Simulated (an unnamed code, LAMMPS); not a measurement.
# Charge trapping in glassy 73SiO2-12SrO-7K2O-7P2O5 (mol %) (130 atoms), part 2 of 4

Aim: add and remove one electron in glassy 73SiO2-12SrO-7K2O-7P2O5 (mol %) (130 atoms), with atoms held and relaxed, and read trapping energy and localisation.

unnamed code; Kohn-Sham DFT, PBE, PAW (set soft_2), plane waves.

The cell: 30 Si, 5 Sr, 6 K, 6 P and 83 O. The quench rate of 50 K/ps is orders of magnitude faster than experiment. The starting topology of bonds comes from the classical model. Sampling is at Γ alone, for a cell whose shortest periodic width is 13 Å.

So far. Step 2 (Single point at the start): The r.m.s. force at the start is 0.99 eV/Å. Step 3 (Relaxation): The relaxation converged after 19 steps, 8.18 eV below its start, with a largest force component of 0.050 eV/Å.

## (4) Single point at the relaxed geometry

One more single point at the end of the walk gives the fuller output and checks the residual forces.

Input file input.yaml:

```yaml
crystal:
  lattice:
    - [12.50281, 0.0, 0.0]
    - [0.0, 12.50281, 0.0]
    - [0.0, 0.0, 12.50281]
  atoms:
    - { symbol: Si, position: [0.23645, 0.61096, 0.05739] }
    - { symbol: Si, position: [0.92619, 0.42029, 0.58099] }
    - { symbol: Si, position: [0.89057, 0.62082, 0.92115] }
    - { symbol: Si, position: [0.92872, 0.38339, 0.00919] }
    - { symbol: Si, position: [0.17781, 0.05225, 0.48431] }
    - { symbol: Si, position: [0.66294, 0.53057, 0.91527] }
    [... 118 atom lines left out ...]
    - { symbol: O, position: [0.19877, 0.33239, 0.68388] }
    - { symbol: O, position: [0.52019, 0.96842, 0.818] }
    - { symbol: O, position: [0.40058, 0.27071, 0.6597] }
    - { symbol: O, position: [0.67425, 0.47869, 0.04002] }
    - { symbol: O, position: [0.50845, 0.71281, 0.55754] }
    - { symbol: O, position: [0.48237, 0.2694, 0.03889] }
kpoints:
  mp_grid: { grid: [1, 1, 1] }
hamiltonian:
  xc: pbe
scf:
  occupations: { method: fixed }
output:
  forces: true
  stress: true
  populations: intrinsic
  dos:
    method: { smearing: { sigma: 0.15 } }
    de: 0.1
    projected: { site_lists: { K: [K], O: [O], P: [P], Si: [Si], Sr: [Sr] } }
  eigenvalues: true
  write_density: true
  write_potential: true
  volumetric_format: npy
```

Started as:

```sh
dft run input.yaml --threads 4 --pin off --max-ram 8192MiB --backend cpu --events-out ev --progress --plain --runs-dir out
```

Numbers of over 12 decimals in the logs are rounded to 6 here.

Log:

```text
[...]
Crystal: 130 atoms, lattice volume = 1954.442 Å³
Basis set: ecut = 420 eV, 38161 PW (Γ), exchange–correlation on 180×180×180 points (8 copies of the dense FFT grid, shifted against one another)
Bands: 506, of which v1, the nominal top of the filled ones, is band 376 counted from 1 (375 counted from 0)
Symmetry: 1 space group operations
[...]
k-points: 1
[...]
SCF iter   1: F=—  HF=-97785.632530 eV  |F-HF|=—  |Δ(HF+E_count)|=         —  Δρ=2.00e-3  dr2=8.06e-2  ethr=1.77e-3  ⟨swp⟩=6.0  Hψ=2022  notcnv=0  defer=128
[...]
SCF iter   9: F=-97785.639177 eV  HF=-97785.639177 eV  |F-HF|=2.43e-8  |Δ(HF+E_count)|=   1.91e-9  Δρ=1.41e-6  dr2=4.85e-8  ethr=1.33e-11  ⟨swp⟩=30.0  Hψ=6533  notcnv=0
SCF 1 converged in 9 iterations: F = -97785.639177 eV  dr2 = 4.85e-8
[...]
WARN: The input density's exchange-correlation potential varies sharply where the density is thin. Do not read a vacuum level from v_tot or v_xc, or from such a field of the output density. On a cell that repeats whose density bears no net charge and no dipole along the vacuum's axis use v_es (v_loc + v_h of the components); [...]
SCF converged after 9 iterations
Free energy (F): -97785.639177 eV
[...]
Internal energy: -97785.639177 eV  (E = F + TS)
E sigma→0 (E₀):  -97785.639177 eV
Fermi energy:    3.612101 eV
[...]
--- Forces (eV/Å), atoms counted from 1 ---
  atom   1  Si     0.00978235     0.00697128     0.00384604
  atom   2  Si    -0.02012223    -0.00180831     0.01032832
  atom   3  Si    -0.01269170     0.01124003    -0.00522248
  atom   4  Si    -0.01103963     0.00581192    -0.01651533
  atom   5  Si    -0.02202366     0.01724910     0.00080569
  atom   6  Si    -0.01970783     0.00885992     0.00044444
  atom   7  Si     0.00235916     0.00089848     0.00733905
  atom   8  Si     0.00947913    -0.01123930     0.00156873
  atom   9  Si    -0.00521764    -0.00452078     0.00049444
  atom  10  Si     0.01130189     0.01605946     0.01610972
  atom  11  Si     0.01346183    -0.00982673     0.02070349
  atom  12  Si     0.01306814     0.01476796     0.01910430
  atom  13  Si    -0.01075322    -0.00611382     0.00162543
  atom  14  Si    -0.00547326     0.00873077    -0.00693122
[...]
atom 129  O      0.01373415     0.00961226    -0.02484631
  atom 130  O     -0.00219157     0.01294628     0.00003216
  max |Σ_I F_I| component: 5.75e-5 eV/Å
--- Stress (GPa, compression-positive) ---
       -0.951261      -1.388774      -1.068045
       -1.388775      -1.410046      -0.326968
       -1.068045      -0.326965      -0.469248
  P = ⅓ Tr σ = -0.9435 GPa (-9.435 kbar)
--- Band table (eV) ---
[...]
--- intrinsic populations: 130 sites ---
  site symbol       q [e]
     0     Si      2.3657
     1     Si      2.3031
     2     Si      2.2704
[...]
129      O      7.0485
  spilling = -0.000000 (of n_electrons = 752.000000)
```

It took 30 s on 4 threads of AMD EPYC 9R14 (Zen 4), shared host; peak memory 3 GiB.

The program notes that the exchange-correlation potential is rough where the density is thin.

The run gave:

```
free energy                                      : -97785.6392 eV
free energy per atom                             : -752.1972 eV/atom
SCF cycles                                       : 9
pressure                                         : -0.9435 GPa
r.m.s. force component                           : 0.01239 eV/Å
longest force                                    : 0.05831 eV/Å
Fermi energy                                     : 3.612 eV
gap (highest filled to lowest empty level) : 3.543 eV
```

Intrinsic-atomic-orbital charges by element and coordination:

```tsv
element	coordination	atoms	mean charge (e)	spread	least	most
K	all	6	0.861	0.005	0.853	0.868
K	4	3	0.863	0.004	0.859	0.868
K	5	2	0.863	0.003	0.86	0.866
K	7	1	0.853	0	0.853	0.853
O	all	83	-0.941	0.0936	-1.19	-0.858
O	2	51	-0.899	0.051	-1.11	-0.858
O	3	29	-1.00	0.107	-1.19	-0.887
O	4	3	-1.05	0.0894	-1.12	-0.922
P	all	6	2.16	0.0488	2.09	2.23
Si	all	30	1.70	0.0515	1.57	1.77
Si	4	28	1.70	0.0532	1.57	1.77
Si	5	2	1.69	0.0086	1.68	1.70
Sr	all	5	1.80	0.0102	1.79	1.82
Sr	5	4	1.79	0.0052	1.79	1.80
Sr	6	1	1.82	0	1.82	1.82
```

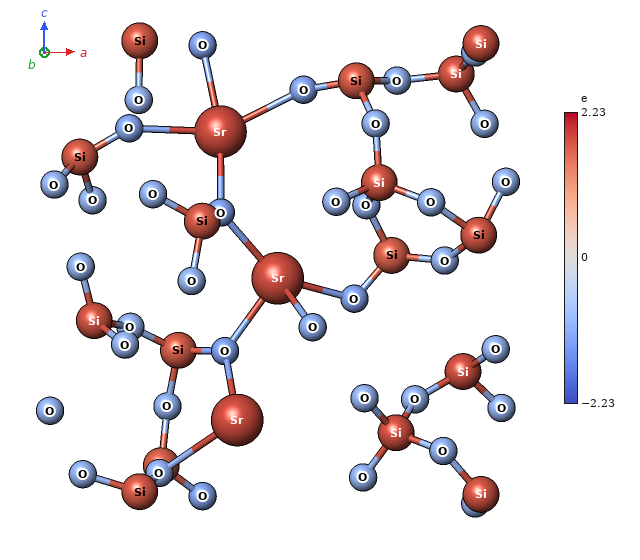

Atoms coloured by intrinsic-atomic-orbital charge. Drawn is a slice 4 Å thick, seen along the normal of the ac plane. Bonds to atoms that aren't drawn are left out.

Density of states as counts of states in windows of 1 eV (from the Fermi level), total and the larger projections:

```tsv
from (eV)	to (eV)	total	O p	Si p	K p
-14	-13	1.1	0.0	0.0	0.0
-13	-12	23.0	0.2	0.1	22.6
-12	-11	19.1	3.7	0.3	12.8
-11	-10	9.6	6.1	0.4	0.0
-10	-9	17.4	11.5	0.9	0.0
-9	-8	23.5	16.2	2.1	0.0
-8	-7	28.1	20.6	4.1	0.0
-7	-6	36.7	27.9	6.2	0.0
-6	-5	32.6	25.4	2.8	0.0
-5	-4	65.9	55.8	4.1	0.1
-4	-3	90.2	81.2	3.4	0.1
-3	-2	92.2	86.3	1.8	0.1
-2	-1	66.0	62.3	1.3	0.0
-1	0	28.3	26.8	0.7	0.0
0	1	1.6	1.5	0.0	0.0
1	3	0.0	0.0	0.0	0.0
3	4	2.0	0.0	0.0	0.0
4	5	6.9	0.5	0.7	0.0
```

With fixed occupations the program's Fermi level is the highest filled level; weight inside the gap is the broadening of levels at its edges.

Between -26 and -14 eV lie 195 more states.

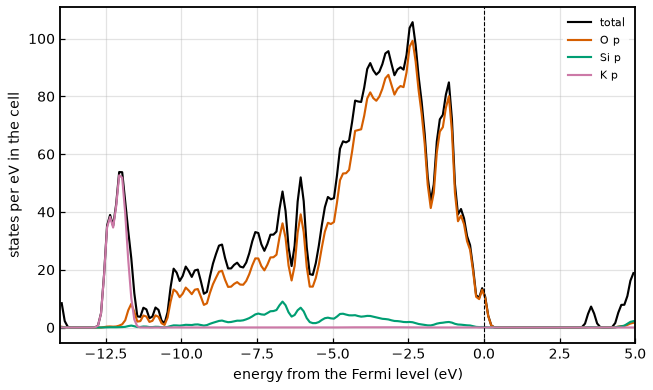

Total and projected density of states, with the broadening of the input.

The levels nearest the highest filled one (over half full), pooled over k-points and spins:

```tsv
level less the highest filled one (eV)	occupation
-0.521	2
-0.46	2
-0.442	2
-0.350	2
-0.0816	2
0	2
3.54	0
4.53	0
4.79	0
4.90	0
4.99	0
5.11	0
```

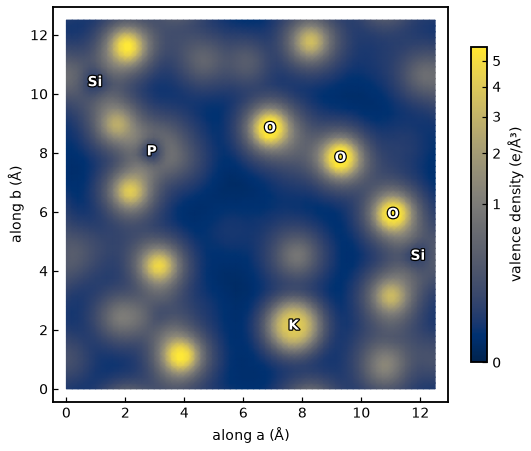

Valence density in the ab plane at fractional z = 0.391, with atoms of Si and K and P and O within 0.2 Å of it. It is the smooth field of the valence electrons, not physical close to the nuclei. The map starts off the cell's origin, so that atoms lie inside it. The colour scale is stretched toward low values.

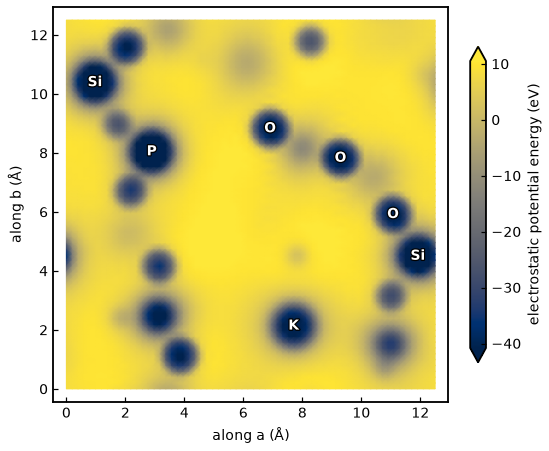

Electrostatic potential energy in the ab plane at fractional z = 0.391, with atoms of Si and K and P and O within 0.2 Å of it. With pseudopotentials it is smooth inside the atoms' cores, unlike the true potential. The map starts off the cell's origin, so that atoms lie inside it.

Between filled and empty levels lie 3.54 eV (at Γ alone); a semilocal functional tends to put such gaps too low. In a disordered cell it changes from sample to sample, and tail or defect levels can set it. Mean intrinsic-atomic-orbital charges: K +0.86, O -0.94, P +2.16, Si +1.70, Sr +1.80 e.

## (5) An extra electron, atoms held

The electron count changes by one with the atoms held: a vertical process, on a uniform background, with spin and a narrow Fermi–Dirac smearing. Its energy against the neutral cell hangs on the program's zero of potential.

Input file input.yaml:

```yaml
crystal:
  lattice:
    - [12.50281, 0.0, 0.0]
    - [0.0, 12.50281, 0.0]
    - [0.0, 0.0, 12.50281]
  atoms:
    [... the 130 atom lines of step 4 ...]
total_charge: -1
kpoints:
  mp_grid: { grid: [1, 1, 1] }
hamiltonian:
  xc: pbe
scf:
  occupations: { method: fermi_dirac, width: 0.01 }
  lower_state_search: "off"
output:
  forces: true
  stress: true
  populations: true
  dos:
    method: { smearing: { sigma: 0.1 } }
    de: 0.1
    projected: { site_lists: { K: [K], O: [O], P: [P], Si: [Si], Sr: [Sr] } }
  eigenvalues: true
  write_density: true
  write_potential: true
  volumetric_format: npy
magnetization:
  spin_polarized: true
  initial_magnetization: 1
```

Log:

```text
[...]
Crystal: 130 atoms, lattice volume = 1954.442 Å³
Basis set: ecut = 420 eV, 38161 PW (Γ), exchange–correlation on 180×180×180 points (8 copies of the dense FFT grid, shifted against one another)
Bands: 507, of which v1, the nominal top of the filled ones, is band 377 counted from 1 (376 counted from 0)
Symmetry: 1 space group operations
[...]
k-points: 1
[...]
Starting moments: Σ|m| = 1 μB on 130 of 130 sites
[...]
SCF iter   1: F=—  HF=-97844.965827 eV  |F-HF|=—  |Δ(HF+E_count)|=         —  Δρ=4.77e-2 (↑4.72e-2 ↓4.77e-2)  dr2=2.11e2  dr2_m=9.20e-3  M=1.000 μB ∫|m|=1.008 μB  β_m=1.00  ethr=3.10e-3  ⟨swp⟩=10.0  Hψ=6072  notcnv=0  defer=182
[...]
spin=Collinear: Resta preconditioning applied to the charge; magnetization (m = ρ↑ − ρ↓) channel mixes plain (no charge-response kernel on spin).
SCF iter   2: F=—  HF=-97799.644245 eV  |F-HF|=—  |Δ(HF+E_count)|=         —  Δρ=2.50e-2 (↑2.49e-2 ↓2.50e-2)  dr2=6.96e1  dr2_m=1.04e-3  M=1.000 μB ∫|m|=1.031 μB  β_m=0.30  ethr=3.10e-3  ⟨swp⟩=3.0  Hψ=1885  notcnv=0  defer=249
[...]
SCF iter   8: F=—  HF=-97778.489536 eV  |F-HF|=—  |Δ(HF+E_count)|=   1.11e-2  Δρ=3.99e-4 (↑3.99e-4 ↓3.94e-4)  dr2=1.13e-2  dr2_m=2.04e-4  M=0.887 μB ∫|m|=0.908 μB  β_m=0.30  ethr=3.86e-6  ⟨swp⟩=3.5  Hψ=1322  notcnv=0  defer=248
[...]
spin-set hold released at iteration 8 (site moments contracting): the magnetisation degrees of freedom join the quasi-Newton model from the next iteration; the mixer history was flushed
SCF iter   9: F=—  HF=-97778.492334 eV  |F-HF|=—  |Δ(HF+E_count)|=   2.80e-3  Δρ=2.94e-4 (↑2.94e-4 ↓2.85e-4)  dr2=7.28e-3  dr2_m=1.07e-4  M=0.874 μB ∫|m|=0.894 μB  β_m=0.65  ethr=1.49e-6  ⟨swp⟩=2.5  Hψ=1034  notcnv=0  defer=248
[...]
SCF iter  18: F=-97778.505304 eV  HF=-97778.505304 eV  |F-HF|=5.03e-9  |Δ(HF+E_count)|=   2.28e-7  Δρ=7.56e-7 (↑7.52e-7 ↓7.56e-7)  dr2=4.44e-8  dr2_m=3.07e-10  M=0.612 μB ∫|m|=0.626 μB  ethr=1.33e-11  ⟨swp⟩=30.5  Hψ=11879  notcnv=0
SCF 1 converged in 18 iterations: F = -97778.505304 eV  dr2 = 4.44e-8
[...]
SCF converged after 18 iterations
Magnetization: 0.6116 μB (376.8058 up, 376.1942 down)
Absolute magnetization: 0.6267 μB (∫|ρ↑−ρ↓|, with the PAW one-centre terms)
[...]
Per-site moments (μB) at R_I (Å): [(0.000369853, 0.654544), (0.000857791, 0.697225), (0.000477221, 0.669082), (0.000282741, 0.658698), (0.000954736, 0.664573), [...]
Free energy (F): -97778.505304 eV
[...]
Internal energy: -97778.495458 eV  (E = F + TS)
E sigma→0 (E₀):  -97778.500381 eV
Entropy (-TS):   -0.009845 eV (-0.076 meV/atom)
Fermi energy:    7.127234 eV
[...]
--- Forces (eV/Å), atoms counted from 1 ---
  atom   1  Si     0.16055400     0.05279669     0.06955721
  atom   2  Si    -0.04832935     0.00949943    -0.03335169
  atom   3  Si    -0.10269107     0.05014195     0.03027828
  atom   4  Si    -0.04525244     0.05752252     0.04247748
  atom   5  Si    -0.01867997    -0.03732395    -0.06352350
  atom   6  Si    -0.12445816     0.06713158     0.12391876
  atom   7  Si     0.07300651     0.06017387     0.06637512
  atom   8  Si     0.06686955     0.03060375    -0.01375519
  atom   9  Si     0.02150388     0.00927218     0.01536450
  atom  10  Si     0.17839706     0.05709503    -0.02579513
  atom  11  Si     0.02848985    -0.08126200     0.09298306
  atom  12  Si     0.00069711    -0.00564073     0.01265112
  atom  13  Si     0.02683766    -0.05373837    -0.01195960
  atom  14  Si    -0.06733412     0.08151548    -0.05529108
[...]
atom 129  O     -0.00026273    -0.01431992     0.00799476
  atom 130  O     -0.00535295    -0.00025730     0.00268979
  max |Σ_I F_I| component: 7.87e-5 eV/Å
--- Stress (GPa, compression-positive) ---
       -0.764682      -1.353693      -1.048750
       -1.353694      -1.158989      -0.337957
       -1.048750      -0.337953      -0.309474
  P = ⅓ Tr σ = -0.7444 GPa (-7.444 kbar)
--- Band table (eV) ---
[...]
--- Löwdin populations: 130 sites ---
  site symbol       q [e]    m [muB]
     0     Si      2.3503     0.0019
     1     Si      2.2945     0.0037
     2     Si      2.2567     0.0027
[...]
129      O      6.9051     0.0013
  spilling = 0.013603 (of n_electrons = 753.000000)
```

It took 74 s on 4 threads; peak memory 5 GiB.

An extra electron, atoms held: the energy stands 7.13 eV above that of the reference, with a moment of 0.61 μB.

The levels nearest the highest filled one (over half full), pooled over k-points and spins:

```tsv
level less the highest filled one (eV)	occupation
-3.64	1
-3.54	1
-3.54	1
0	0.806
0.0285	0.194
0.914	0
1.04	0
1.27	0
```

## (6) An extra electron, atoms relaxed

The atoms now respond to the charge; the energy gained comes from screening by the atoms, from trapping if the charge localises, and from any strain left in the reference.

input.yaml, the sections that differ from step 5:

```yaml
output:
  forces: true
relax:
  f_tol: 0.05
  max_steps: 90
# crystal, total_charge, kpoints, hamiltonian, scf, magnetization: as in step 5
```

Log:

```text
[...]
Crystal: 130 atoms, lattice volume = 1954.442 Å³
Basis set: ecut = 420 eV, 38161 PW (Γ), exchange–correlation on 180×180×180 points (8 copies of the dense FFT grid, shifted against one another)
Bands: 507, of which v1, the nominal top of the filled ones, is band 377 counted from 1 (376 counted from 0)
Symmetry: 1 space group operations
[...]
k-points: 1
[...]
Starting moments: Σ|m| = 1 μB on 130 of 130 sites
[...]
SCF iter   1: F=—  HF=-97844.965827 eV  |F-HF|=—  |Δ(HF+E_count)|=         —  Δρ=4.77e-2 (↑4.72e-2 ↓4.77e-2)  dr2=2.11e2  dr2_m=9.20e-3  M=1.000 μB ∫|m|=1.008 μB  β_m=1.00  ethr=3.10e-3  ⟨swp⟩=10.0  Hψ=6072  notcnv=0  defer=182
[...]
SCF iter  15: F=-97778.505300 eV  HF=-97778.505303 eV  |F-HF|=2.72e-6  |Δ(HF+E_count)|=   7.34e-6  Δρ=7.75e-6 (↑7.67e-6 ↓7.75e-6)  dr2=5.63e-6  dr2_m=5.33e-8  M=0.619 μB ∫|m|=0.633 μB  ethr=2.14e-9  ⟨swp⟩=2.0  Hψ=2606  notcnv=0
SCF 1 converged in 15 iterations: F = -97778.505300 eV  dr2 = 5.63e-6
[...]
relax step   1: F+E_penalty+E_count = -97778.50529978 eV  Δ(F+E_penalty+E_count) = +0.000e0 eV  max|allowed force component| = 1.792e-1 eV/Å  Δτ_max = 0.0000 Å  (15 SCF iters, dr2 threshold 6.25e-5 eV, accepted)
[...]
relax step   2: F+E_penalty+E_count = -97778.53296759 eV  Δ(F+E_penalty+E_count) = -2.767e-2 eV  max|allowed force component| = 1.968e-1 eV/Å  Δτ_max = 0.1762 Å  (12 SCF iters, accepted)
[...]
relax step   3: F+E_penalty+E_count = -97778.54692207 eV  Δ(F+E_penalty+E_count) = -1.395e-2 eV  max|allowed force component| = 1.121e-1 eV/Å  Δτ_max = 0.0592 Å  (11 SCF iters, accepted)
[...]
relax step   4: F+E_penalty+E_count = -97778.49514648 eV  Δ(F+E_penalty+E_count) = +5.178e-2 eV  max|allowed force component| = 4.826e-1 eV/Å  Δτ_max = 0.2000 Å  (9 SCF iters, dr2 threshold 4.07e-6 eV, rejected (line search))
[...]
relax step   5: F+E_penalty+E_count = -97778.55786018 eV  Δ(F+E_penalty+E_count) = -1.094e-2 eV  max|allowed force component| = 4.877e-2 eV/Å  Δτ_max = 0.0823 Å  (11 SCF iters, accepted)
SCF converged after 11 iterations
Magnetization: 0.9676 μB (376.9838 up, 376.0162 down)
Absolute magnetization: 0.9886 μB (∫|ρ↑−ρ↓|, with the PAW one-centre terms)
[...]
Per-site moments (μB) at R_I (Å): [(0.000476464, 0.653950), (0.000905105, 0.695584), (0.000571391, 0.669279), (0.000324189, 0.659260), (0.00111193, 0.664209), [...]
Free energy (F): -97778.557860 eV
[...]
Internal energy: -97778.556202 eV  (E = F + TS)
E sigma→0 (E₀):  -97778.557031 eV
Entropy (-TS):   -0.001658 eV (-0.013 meV/atom)
Fermi energy:    7.027856 eV
[...]
--- Forces (eV/Å), atoms counted from 1 ---
  atom   1  Si     0.00812868    -0.01807337    -0.02210908
  atom   2  Si    -0.00138607    -0.00830010    -0.00441128
  atom   3  Si    -0.00294795    -0.00464969     0.00998035
  atom   4  Si    -0.01735661     0.00366350    -0.00208996
  atom   5  Si    -0.00085454     0.00203723     0.01485190
  atom   6  Si    -0.00339654     0.02017383    -0.02309391
  atom   7  Si    -0.02343108     0.02896247    -0.03485919
  atom   8  Si    -0.02358398    -0.02637209     0.01354856
  atom   9  Si     0.00264513    -0.00853815     0.00421357
  atom  10  Si     0.03176209    -0.01901679     0.02016752
  atom  11  Si    -0.01574871     0.01080635    -0.01722319
  atom  12  Si     0.00450997     0.02541416    -0.02208888
  atom  13  Si     0.00122028     0.00633077     0.01125780
  atom  14  Si     0.00140409    -0.02171345     0.00803645
[...]
atom 129  O     -0.00489263     0.02084209    -0.00353665
  atom 130  O     -0.00835665     0.00619644     0.01221706
  max |Σ_I F_I| component: 4.33e-5 eV/Å
--- Relaxed structure (5 steps of the walk, 4 accepted, 0 SCFs on fresh bases) ---
  F+E_penalty+E_count = -97778.55786018 eV   max|allowed force component| = 4.877e-2 eV/Å
  atoms:
    - { symbol: Si, position: [0.235745, 0.610416, 0.057248] }
    - { symbol: Si, position: [0.926428, 0.420245, 0.581867] }
    - { symbol: Si, position: [0.890557, 0.621123, 0.920873] }
    - { symbol: Si, position: [0.927879, 0.383573, 0.00935674] }
[...]
- { symbol: O, position: [0.481581, 0.269818, 0.038508] }
```

Wall time 3.1 min (4 threads); peak memory 4.9 GiB; 12 min of CPU time.

The relaxation converged after 5 steps, 0.0526 eV below its start, with a largest force component of 0.049 eV/Å.

An extra electron, atoms relaxed: the energy stands 7.08 eV above that of the reference, with a moment of 0.97 μB.

(Continued in part 3 of 4.)

[Logs are printed without paths, hosts, clocks, repeated set-up lines and the standing remarks that a program may print on its own settings, such as how far it seeks lower states.]

[Hosts, paths, dates, database ids (printed as entryN), source tags and the programs' standing remarks are cut or masked in the printed files.]
